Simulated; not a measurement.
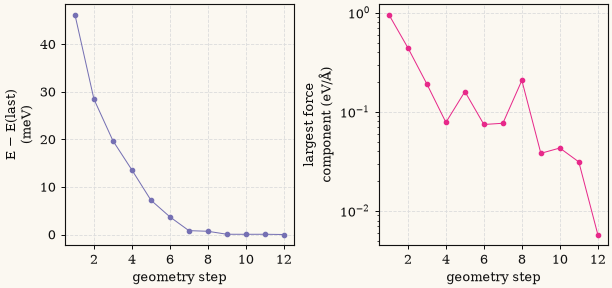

History of a geometry optimisation.

- system: C₂H₄F, multiplicity 2
- method: UKS PBE0-D4/def2-TZVP

How did it end, and what did it gain?

Answer. The optimisation met its thresholds at geometry 12, counting the start as the first. The energy fell by about 46 meV from the first step to the last. The largest force on an atom goes from about 0.95 eV/Å at the start to 6 × 10⁻³ eV/Å at the end.

By which step was nine tenths of the energy gained?

Answer. By step 6 of 12.

The PBE0-D4/def2-TZVP run behind this (7 atoms in its input) needed 26 s on 2 threads of Arm Neoverse V2. The host was shared, so the time is rough. The program was a development build.
